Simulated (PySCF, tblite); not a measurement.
# C₄H₃PS: protonation, NMR shifts, part 3 of 4

tblite 0.8.0 and PySCF 2.14.0. Atoms count from 0.

### Step 17. Single point (C4H4PS+, C#C[P+](=S)C=C, multiplicity 1): PBE0-D3(BJ)/def2-TZVP in dimethylsulfoxide

Geometry: PBE0-D3(BJ)/def2-SVP.

What the job is given:

```
{"job": {"kind": "sp", "xc": "PBE0", "basis": "def2-TZVP", "d3": "d3bj", "grid": 2, "solvent": "dimethylsulfoxide"}, "charge": 1, "multiplicity": 1}
C      2.749800    -0.642790    -0.362374
C      1.631665    -0.166319    -0.442793
P      0.085863     0.533195    -0.607673
S     -0.341311     1.740618    -1.988376
C     -2.271353     0.407055     0.701682
C     -0.997511    -0.025189     0.653645
H      3.742752    -1.067207    -0.289134
H     -2.944753     0.056373     1.490404
H     -0.570064    -0.730086     1.375759
H     -2.674759     1.112889    -0.032883
```

Standard output:

```text
final grid: 89992 points
cycle   1  E = -893.7204482064  dE =  8.415e-05  |g| = 6.224e-02  |ddm| = 3.250e-01
cycle   2  E = -893.7170907614  dE =  3.357e-03  |g| = 1.258e-01  |ddm| = 1.684e-01
cycle   3  E = -893.7215832250  dE = -4.492e-03  |g| = 1.121e-02  |ddm| = 9.693e-02
cycle   4  E = -893.7216143192  dE = -3.109e-05  |g| = 3.054e-03  |ddm| = 9.782e-03
cycle   5  E = -893.7216164364  dE = -2.117e-06  |g| = 7.645e-04  |ddm| = 3.184e-03
cycle   6  E = -893.7216165780  dE = -1.416e-07  |g| = 3.678e-04  |ddm| = 1.581e-03
cycle   7  E = -893.7216166171  dE = -3.913e-08  |g| = 7.306e-05  |ddm| = 5.502e-04
cycle   8  E = -893.7216166185  dE = -1.418e-09  |g| = 2.262e-05  |ddm| = 1.180e-04
converged SCF energy = -893.7216166185
```

It took 20 s on 1 thread of Intel Xeon at 2.70GHz, shared host; peak memory 0.73 GiB.

### Step 18. Geometry optimisation with GFN2-xTB

This step treats C₄H₄PS+, `C#C[P+]1(S)C=C1`.

What the job is given:

```
{"job": {"kind": "relax", "xc": "GFN2-xTB", "basis": "xTB"}, "charge": 1, "multiplicity": 1}
C      2.502600    -0.286300     0.233700
C      1.337200     0.007400    -0.100600
P     -0.256100     0.429900    -0.585600
S     -0.374100     1.520100    -2.210800
C     -1.377100     0.381400     0.806300
C     -1.452000    -0.724200     0.050100
H      3.497300    -0.518600     0.505200
H     -1.834300     0.879500     1.657700
H     -1.989600    -1.664900    -0.028800
H     -0.506000     2.204700    -3.366500
```

Standard output:

```text
step      E/eV     max force
  0    -426.28641    4.755
  1    -426.00092   12.713
  2    -426.52052    2.286
  3    -426.67249    2.819
  4    -425.62451   11.852
  5    -427.13098    2.928
  6    -427.64734    3.678
  7    -427.80306    3.381
  8    -428.07418    1.680
  9    -428.17289    1.017
 10    -428.26189    1.064
 11    -428.32731    1.543
 12    -428.39304    1.381
 13    -428.44099    0.923
 14    -428.48052    0.575
 15    -428.49494    0.360
 16    -428.50783    0.420
 17    -428.52233    0.419
 18    -428.56846    0.538
 19    -428.59685    0.501
 20    -428.62338    0.404
 21    -428.63604    0.380
 22    -428.64707    0.330
 23    -428.65743    0.259
 24    -428.66428    0.237
 25    -428.66951    0.231
 26    -428.67336    0.225
 27    -428.67641    0.177
 28    -428.67865    0.144
 29    -428.68058    0.132
 30    -428.68273    0.182
 31    -428.68495    0.216
 32    -428.68663    0.188
 33    -428.68775    0.113
 34    -428.68869    0.110
 35    -428.68986    0.121
 36    -428.69188    0.187
 37    -428.69357    0.181
 38    -428.69505    0.143
 39    -428.69636    0.128
 40    -428.69777    0.138
 41    -428.69908    0.134
 42    -428.70006    0.105
 43    -428.70068    0.075
 44    -428.70104    0.043
 45    -428.70126    0.045
 46    -428.70146    0.046
 47    -428.70177    0.063
 48    -428.70239    0.095
 49    -428.70373    0.134
 50    -428.70610    0.175
 51    -428.70942    0.185
 52    -428.71307    0.137
 53    -428.71196    0.311
 54    -428.71509    0.157
 55    -428.71632    0.112
 56    -428.71748    0.099
 57    -428.72084    0.336
 58    -428.72278    0.076
 59    -428.72366    0.059
 60    -428.72419    0.133
 61    -428.72467    0.109
 62    -428.72715    0.070
 63    -428.72790    0.051
 64    -428.72828    0.055
 65    -428.72839    0.069
 66    -428.72865    0.063
 67    -428.72896    0.064
 68    -428.72939    0.072
 69    -428.72973    0.050
 70    -428.72996    0.037
 71    -428.73012    0.042
 72    -428.73033    0.054
 73    -428.73069    0.065
 74    -428.73113    0.065
 75    -428.73112    0.130
 76    -428.73144    0.026
 77    -428.73154    0.026
 78    -428.73159    0.027
 79    -428.73171    0.022
 80    -428.73178    0.026
 81    -428.73190    0.029
 82    -428.73199    0.028
 83    -428.73211    0.024
 84    -428.73223    0.026
 85    -428.73234    0.024
 86    -428.73240    0.024
 87    -428.73245    0.024
 88    -428.73252    0.022
 89    -428.73261    0.024
 90    -428.73267    0.015
 91    -428.73269    0.005
```

The steps of the relaxation: (not every step is listed) (the energy doesn't fall at every step)

```
step  energy from step 0 (eV)  largest force (eV/Å)
   0                   0.0000                4.7552
   1                   0.2855               12.7127
   2                  -0.2341                2.2855
   3                  -0.3861                2.8193
   4                   0.6619               11.8524
   5                  -0.8446                2.9284
   6                  -1.3609                3.6782
   7                  -1.5167                3.3809
   8                  -1.7878                1.6804
  15                  -2.2085                0.3597
  22                  -2.3607                0.3305
  29                  -2.3942                0.1316
  36                  -2.4055                0.1872
  43                  -2.4143                0.0754
  50                  -2.4197                0.1753
  57                  -2.4344                0.3363
  64                  -2.4419                0.0549
  71                  -2.4437                0.0423
  78                  -2.4452                0.0275
  85                  -2.4459                0.0239
  86                  -2.4460                0.0237
  87                  -2.4460                0.0241
  88                  -2.4461                0.0217
  89                  -2.4462                0.0242
  90                  -2.4463                0.0150
  91                  -2.4463                0.0051
```

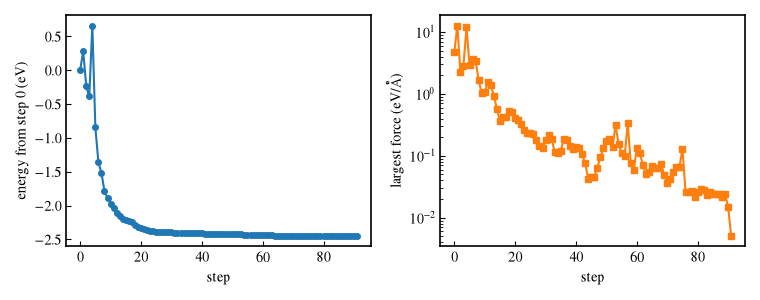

Energy and force, step by step.

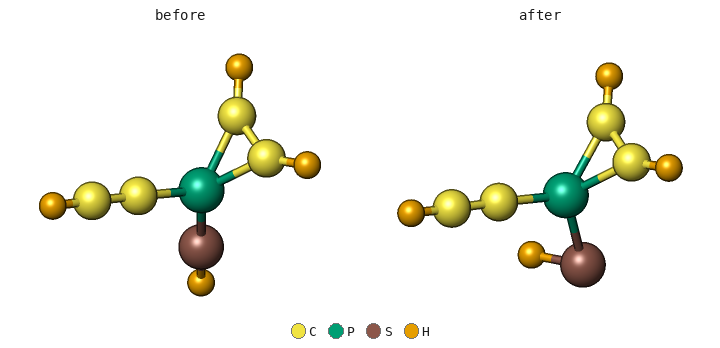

Before and after, at one scale.

Close pairs (by a distance rule), those that changed most:

```
 bond  before (Å)  after (Å)  change (Å)
P2–S3       1.961      2.064      +0.103
C0–C1       1.247      1.203      -0.044
C1–P2       1.718      1.747      +0.029
P2–C5       1.779      1.798      +0.019
C4–H7       1.087      1.072      -0.016
C5–H8       1.086      1.071      -0.016
C4–C5       1.342      1.329      -0.013
S3–H9       1.350      1.344      -0.006
```

The end geometry stands in the next job.

### Step 19. Infrared spectrum with GFN2-xTB

What the job is given:

```
{"job": {"kind": "ir", "xc": "GFN2-xTB", "basis": "xTB"}, "charge": 1, "multiplicity": 1}
C      2.516245    -0.233973     0.054147
C      1.365938     0.040489    -0.166928
P     -0.280993     0.472322    -0.558662
S     -0.555557     1.972198    -1.949363
C     -1.441332     0.410315     0.801750
C     -1.606766    -0.617827    -0.023452
H      3.517064    -0.485318     0.276649
H     -1.817205     0.856222     1.700786
H     -2.182446    -1.500970    -0.211428
H      0.033056     1.315328    -2.962800
```

Standard output:

```text
mode    cm-1     km/mol
  1      86.4      4.00
  2     103.3      0.13
  3     141.7     48.46
  4     180.6      1.80
  5     203.5      6.80
  6     299.9      2.12
  7     324.3     27.26
  8     460.6      6.85
  9     679.3     21.79
 10     681.4     14.13
 11     696.7     32.57
 12     712.2      2.40
 13     737.5     19.26
 14     746.6    107.50
 15     762.0     70.48
 16     814.5     19.48
 17     890.5      3.18
 18     959.3     31.43
 19    1600.3      8.45
 20    2180.1     55.61
 21    2319.2     36.11
 22    3123.2     47.75
 23    3146.7     47.88
 24    3322.2    124.47
ZPE 150.561  H(298)-E 174.352  G(298)-E 64.999 kJ/mol  S 366.77 J/(mol K)
```

The strongest bands and the atoms that carry them (share of the mass-weighted mode):

```
cm⁻¹  km/mol             atoms
 142    48.5           H9 86 %
 747   107.5  H7 58 %, C4 14 %
 762    70.5           H9 67 %
2180    55.6  C1 56 %, C0 35 %
2319    36.1           H9 97 %
3123    47.8  H7 59 %, H8 33 %
3147    47.9  H8 58 %, H7 32 %
3322   124.5  H6 86 %, C0 13 %
```

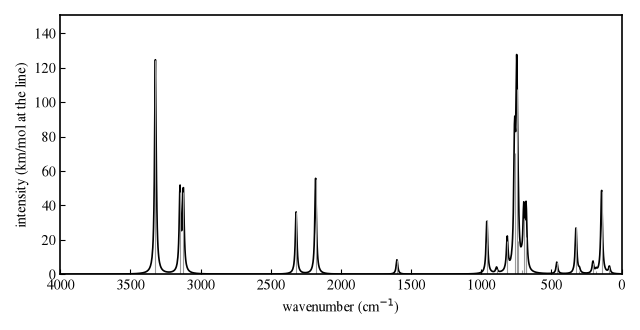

The infrared spectrum from these modes, unscaled. Lines are broadened to a width of 14 cm⁻¹ (Lorentzian).

### Step 20. Relaxing the molecule at PBE0-D3(BJ)/def2-SVP

This step treats C4H4PS+, `C#C[P+]1(S)C=C1`.

The job, as its differences from that of step 19:

```diff
@@ -1,2 +1,2 @@
-{"job": {"kind": "ir", "xc": "GFN2-xTB", "basis": "xTB"}, "charge": 1, "multiplicity": 1}
+{"job": {"xc": "PBE0", "basis": "def2-SVP", "d3": "d3bj", "grid": 1, "kind": "geom"}, "charge": 1, "multiplicity": 1}
 C      2.516245    -0.233973     0.054147
```

Standard output:

```text
step   0  E = -893.17310500  max force = 0.036758
step   1  E = -893.17768777  max force = 0.003114
step   2  E = -893.17784766  max force = 0.000855
step   3  E = -893.17788058  max force = 0.000658
step   4  E = -893.17792956  max force = 0.000659
step   5  E = -893.17794079  max force = 0.000637
step   6  E = -893.17795642  max force = 0.000531
step   7  E = -893.17796267  max force = 0.000451
step   8  E = -893.17796685  max force = 0.000444
optimisation converged
```

It took 57 s on 1 thread of Intel Xeon at 2.70GHz, shared host; peak memory 0.48 GiB.

Relaxation path:

```
step  energy from step 0 (eV)  largest force component (eV/Å)
   0                   0.0000                          1.8902
   1                  -0.1247                          0.1601
   2                  -0.1291                          0.0440
   3                  -0.1300                          0.0338
   4                  -0.1313                          0.0339
   5                  -0.1316                          0.0328
   6                  -0.1320                          0.0273
   7                  -0.1322                          0.0232
   8                  -0.1323                          0.0228
```

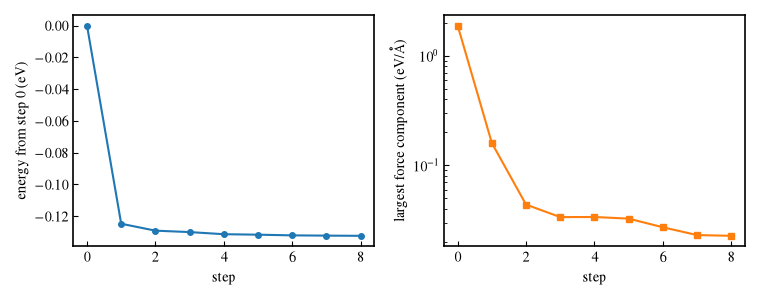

Energy and force, step by step.

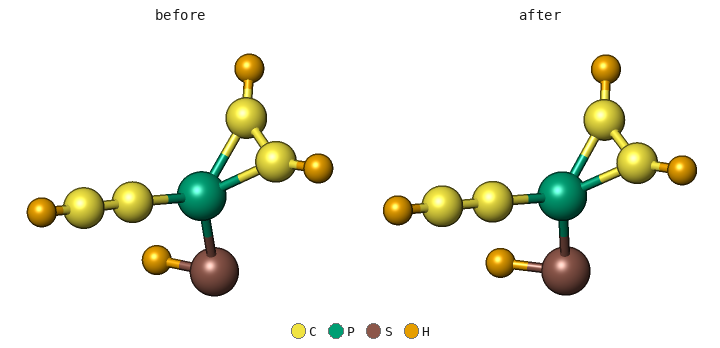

The geometry before (left) and after (right).

Close pairs (by a distance rule), those that changed most:

```
 bond  before (Å)  after (Å)  change (Å)
P2–C5       1.798      1.748      -0.050
P2–C4       1.789      1.742      -0.047
C1–P2       1.747      1.716      -0.031
C0–H6       1.056      1.081      +0.025
C5–H8       1.071      1.093      +0.023
C4–H7       1.072      1.093      +0.022
S3–H9       1.344      1.357      +0.013
C0–C1       1.203      1.214      +0.011
```

The final coordinates are the input of the step that follows.

```
                         at the end point                value
  point group (found at 0.08 Å tolerance)                   C1
rotational constants (GHz, main isotopes)  2.896, 2.318, 1.404
```

### Step 21. Single point (C4H4PS+, C#C[P+]1(S)C=C1, multiplicity 1): PBE0-D3(BJ)/def2-TZVP

Geometry: PBE0-D3(BJ)/def2-SVP.

What the job is given:

```
{"job": {"kind": "sp", "xc": "PBE0", "basis": "def2-TZVP", "d3": "d3bj", "grid": 2}, "charge": 1, "multiplicity": 1}
C      2.459904    -0.262041     0.039718
C      1.302224     0.048833    -0.154878
P     -0.321579     0.494340    -0.486050
S     -0.462540     1.906928    -1.969083
C     -1.537600     0.461669     0.760357
C     -1.631400    -0.581888    -0.060489
H      3.489188    -0.535918     0.224926
H     -1.968973     0.937901     1.645008
H     -2.195462    -1.495852    -0.265169
H      0.414409     1.255299    -2.773767
```

Standard output:

```text
coarse grid: 10072 points
cycle   1  E = -893.5779928585  dE =  1.369e+00  |g| = 4.273e-01  |ddm| = 3.228e+00
cycle   2  E = -893.5538885835  dE =  2.410e-02  |g| = 5.143e-01  |ddm| = 8.358e-01
cycle   3  E = -893.6126125179  dE = -5.872e-02  |g| = 1.785e-01  |ddm| = 4.749e-01
cycle   4  E = -893.6197003801  dE = -7.088e-03  |g| = 6.847e-02  |ddm| = 1.264e-01
cycle   5  E = -893.6208096767  dE = -1.109e-03  |g| = 9.930e-03  |ddm| = 4.693e-02
cycle   6  E = -893.6208333613  dE = -2.368e-05  |g| = 3.918e-03  |ddm| = 1.426e-02
cycle   7  E = -893.6208371313  dE = -3.770e-06  |g| = 1.220e-03  |ddm| = 3.833e-03
final grid: 89992 points
cycle   8  E = -893.6143536837  dE = -2.912e-05  |g| = 8.581e-03  |ddm| = 8.607e-02
cycle   9  E = -893.6143385916  dE =  1.509e-05  |g| = 1.091e-02  |ddm| = 1.717e-02
cycle  10  E = -893.6143682173  dE = -2.963e-05  |g| = 2.436e-03  |ddm| = 1.090e-02
cycle  11  E = -893.6143695708  dE = -1.353e-06  |g| = 7.437e-04  |ddm| = 1.793e-03
cycle  12  E = -893.6143697033  dE = -1.326e-07  |g| = 2.314e-04  |ddm| = 6.262e-04
cycle  13  E = -893.6143697172  dE = -1.384e-08  |g| = 5.041e-05  |ddm| = 1.851e-04
cycle  14  E = -893.6143697177  dE = -5.691e-10  |g| = 1.943e-05  |ddm| = 4.998e-05
converged SCF energy = -893.6143697177
```

Wall time 21 s (1 thread of Intel Xeon at 2.70GHz, shared host); peak memory 0.7 GiB.

### Step 22. Single point (C4H4PS+, C#C[P+]1(S)C=C1, multiplicity 1): PBE0-D3(BJ)/def2-TZVP in benzonitrile

Geometry: PBE0-D3(BJ)/def2-SVP.

The job, as its differences from that of step 21:

```diff
@@ -1,2 +1,2 @@
-{"job": {"kind": "sp", "xc": "PBE0", "basis": "def2-TZVP", "d3": "d3bj", "grid": 2}, "charge": 1, "multiplicity": 1}
+{"job": {"kind": "sp", "xc": "PBE0", "basis": "def2-TZVP", "d3": "d3bj", "grid": 2, "solvent": "benzonitrile"}, "charge": 1, "multiplicity": 1}
 C      2.459904    -0.262041     0.039718
```

Standard output:

```text
final grid: 89992 points
cycle   1  E = -893.6980065698  dE = -3.538e-04  |g| = 4.637e-02  |ddm| = 2.872e-01
cycle   2  E = -893.6963306193  dE =  1.676e-03  |g| = 9.278e-02  |ddm| = 1.021e-01
cycle   3  E = -893.6985759694  dE = -2.245e-03  |g| = 9.016e-03  |ddm| = 5.863e-02
cycle   4  E = -893.6985963843  dE = -2.041e-05  |g| = 1.455e-03  |ddm| = 8.570e-03
cycle   5  E = -893.6985968661  dE = -4.818e-07  |g| = 4.895e-04  |ddm| = 2.059e-03
cycle   6  E = -893.6985969266  dE = -6.051e-08  |g| = 1.626e-04  |ddm| = 9.143e-04
cycle   7  E = -893.6985969328  dE = -6.166e-09  |g| = 5.470e-05  |ddm| = 1.635e-04
converged SCF energy = -893.6985969328
```

It took 19 s on 1 thread of Intel Xeon at 2.70GHz, shared host; peak memory 0.76 GiB.

### Step 23. Single point (C₄H₄PS+, C#C[P+]1(S)C=C1, multiplicity 1): PBE0-D3(BJ)/def2-TZVP in dimethylsulfoxide

Geometry: PBE0-D3(BJ)/def2-SVP.

The job, as its differences from that of step 22:

```diff
@@ -1,2 +1,2 @@
-{"job": {"kind": "sp", "xc": "PBE0", "basis": "def2-TZVP", "d3": "d3bj", "grid": 2, "solvent": "benzonitrile"}, "charge": 1, "multiplicity": 1}
+{"job": {"kind": "sp", "xc": "PBE0", "basis": "def2-TZVP", "d3": "d3bj", "grid": 2, "solvent": "dimethylsulfoxide"}, "charge": 1, "multiplicity": 1}
 C      2.459904    -0.262041     0.039718
```

Standard output:

```text
final grid: 89992 points
cycle   1  E = -893.6995949564  dE = -3.844e-04  |g| = 4.734e-02  |ddm| = 2.943e-01
cycle   2  E = -893.6978687663  dE =  1.726e-03  |g| = 9.431e-02  |ddm| = 1.048e-01
cycle   3  E = -893.7001880406  dE = -2.319e-03  |g| = 9.200e-03  |ddm| = 5.985e-02
cycle   4  E = -893.7002092451  dE = -2.120e-05  |g| = 1.501e-03  |ddm| = 8.728e-03
cycle   5  E = -893.7002097614  dE = -5.163e-07  |g| = 5.039e-04  |ddm| = 2.155e-03
cycle   6  E = -893.7002098258  dE = -6.441e-08  |g| = 1.642e-04  |ddm| = 9.576e-04
cycle   7  E = -893.7002098321  dE = -6.283e-09  |g| = 5.578e-05  |ddm| = 1.667e-04
converged SCF energy = -893.7002098321
```

Run time: 18 s. Hardware: 1 thread of Intel Xeon at 2.70GHz, shared host; peak memory 0.74 GiB.

### Step 24. Protonation: PBE0-D3(BJ)/def2-TZVP

This step combines the energies above: geometries from PBE0-D3(BJ)/def2-SVP, zero-point and thermal terms from GFN2-xTB.

What the job is given:

```
{"job": {"kind": "pa", "geom": {"xc": "PBE0", "basis": "def2-SVP", "d3": "d3bj", "grid": 1}, "level": {"xc": "PBE0", "basis": "def2-TZVP", "d3": "d3bj", "solvents": ["benzonitrile", "dimethylsulfoxide"]}}, "charge": 0, "multiplicity": 1}
C      2.486400    -0.280200     0.238967
C      1.347965    -0.001304    -0.077625
P     -0.273500     0.437524    -0.588813
S     -0.371626     1.505515    -2.190174
C     -1.373910     0.385197     0.794977
C     -1.441019    -0.722501     0.058898
H      3.496883    -0.524471     0.516192
H     -1.845711     0.870483     1.652719
H     -1.998643    -1.658095    -0.027587
```

Output (the driver's rows laid out field by field):

```text
protonation site by site, PBE0-D3(BJ)/def2-TZVP // PBE0-D3(BJ)/def2-SVP

row 1
  formula                 C4H4PS
  charge                  1
  multiplicity            1
  smiles                  C#C[P+](=S)C=C
  kept                    no
  pieces                  1
  point_group             Cs
  atom                    4
  element                 C
  triplet_less_singlet_ev 1.514
  bonds                   0 1; 0 6; 1 2; 2 3; 2 5; 4 5; 4 7; 4 9; 5 8
  electronic              944.03
  enthalpy                917.93
  free_energy             889.21
  solution                benzonitrile 1072.71, dimethylsulfoxide 1075.8
  share_gas               1.0
  share_solution          benzonitrile 1.0, dimethylsulfoxide 1.0

row 2
  formula                 C4H4PS
  charge                  1
  multiplicity            1
  smiles                  C#C[P+]1(S)C=C1
  kept                    yes
  pieces                  1
  point_group             C1
  atom                    3
  element                 S
  electronic              882.84
  enthalpy                868.04
  free_energy             840.27
  solution                benzonitrile 1028.63, dimethylsulfoxide 1031.84
  share_gas               2.667e-09
  share_solution          benzonitrile 1.895e-08, dimethylsulfoxide 1.989e-08
```

Run time: 9.2 min. Hardware: 1 thread of Intel Xeon at 2.70GHz, shared host; peak memory 0.74 GiB.

Energy given off on adding a proton (kJ/mol, gas phase, 298 K for the thermal columns):

```
site                      product  electronic  enthalpy  free energy
  C4  C#C[P+](=S)C=C (rearranged)       944.0     917.9        889.2
  S3              C#C[P+]1(S)C=C1       882.8     868.0        840.3
```

Free energies in a continuum (kJ/mol, same sign; the bare proton is left unsolvated, so these are no solution acidities or basicities): benzonitrile: C4 1072.7, S3 1028.6; dimethylsulfoxide: C4 1075.8, S3 1031.8.

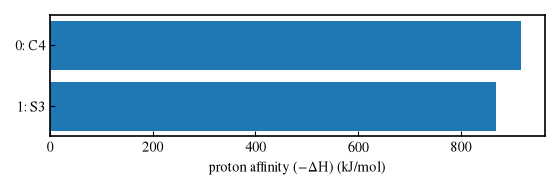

Energy given off on adding a proton, as enthalpies.

(Continued in part 4 of 4.)
